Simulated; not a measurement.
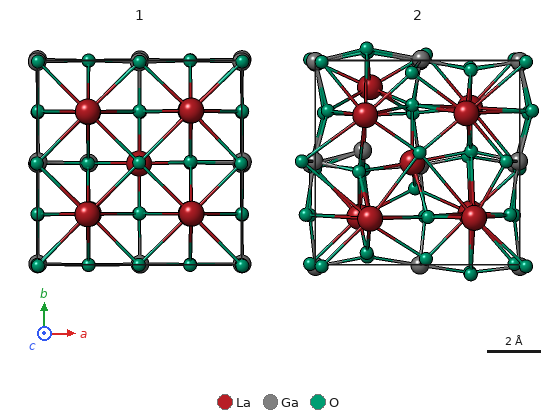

Two geometries of a defect cell of composition La₉Ga₈O₂₄, drawn at one scale. One is the start of a relaxation, the other its converged end. Style: ball-and-stick. Shown: the cell of the calculation (origin shifted), along the c axis.

Theory: DFT, PBEsol, PAW, plane waves. (plane-wave cutoff 420 eV; k-point mesh 1 × 1 × 1; mesh shifted by (0.25, 0.25, 0.25); collinear spin; atoms relaxed in a fixed cell; force threshold 0.03 eV/Å; at most 80 steps)

### Which one is relaxed?

Structure 2 is the relaxed one. An O atom moves most: 1.05 Å roughly along [0 −2 −1]. Largest moves by element: O 1.05 Å, La 0.97 Å, Ga 0.68 Å. The cell doesn't change. Some distances before and after: La–O 2.729 → 4.221 Å, La–O 2.764 → 4.028 Å, La–O 2.694 → 3.908 Å, Ga–O 1.917 → 3.100 Å. Near contacts open: Ga–O (1.92 → 3.10 Å), La–O (2.69 → 3.91 Å), La–O (2.70 → 3.61 Å), La–O (2.73 → 3.71 Å). Among the angles between lasting bonds that change: La–O–Ga 178.1° → 126.3°, La–O–Ga 178.4° → 132.0°, La–O–Ga 90.3° → 128.4°. After 21 geometry steps the energy has fallen by 24.793 eV per cell of the calculation. Largest force component: 26 eV/Å at the start, 0.0099 eV/Å at the end.

Limits of the set-up: the periodic images lie only 7.7 Å apart, so the values are limited by the cell's size.

The run behind this (41 atoms in its input, 3 SCF iterations) took 35 s of wall time on one NVIDIA GB300 GPU, with 8 threads of Arm Neoverse V2. Launch command: `dft run in.yaml --threads 8 --pin off --max-ram 118750MiB --runs-dir r --events-out ev --progress --plain --backend cuda --devices 0,`. The host was shared with other jobs. The program was a development build.
